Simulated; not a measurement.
```xyz
4
charge -1, multiplicity 1
O    -0.8642   -0.2062    1.7907
C    -0.5727    0.5546    0.9923
S     0.6761   -0.7926   -1.1326
H     0.7609    0.4442   -1.6504
```

What structure does this define?

It has 4 atoms: 1 carbon, 1 hydrogen, 1 oxygen and 1 sulfur (CHOS(-)). Judged by distances it falls into 2 fragments: CO, HS. This geometry has Cs symmetry. All atoms lie on one plane.

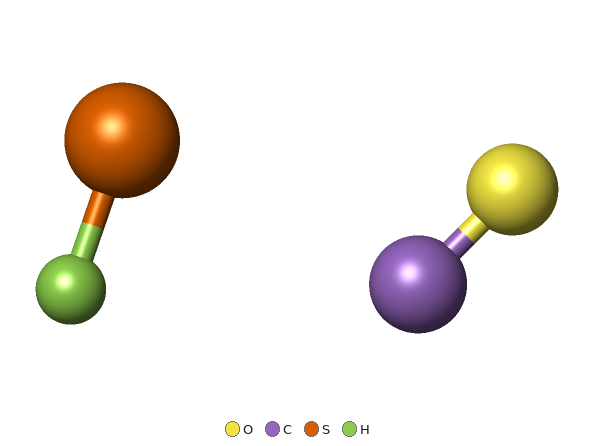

Simulated data, not a measurement (program: the program).

Cost: the B3LYP-D4/def2-TZVPPD run behind this (4 atoms in its input) took 2 s of wall time on 2 threads of Arm Neoverse V1. The host was shared, and the program was a development build.
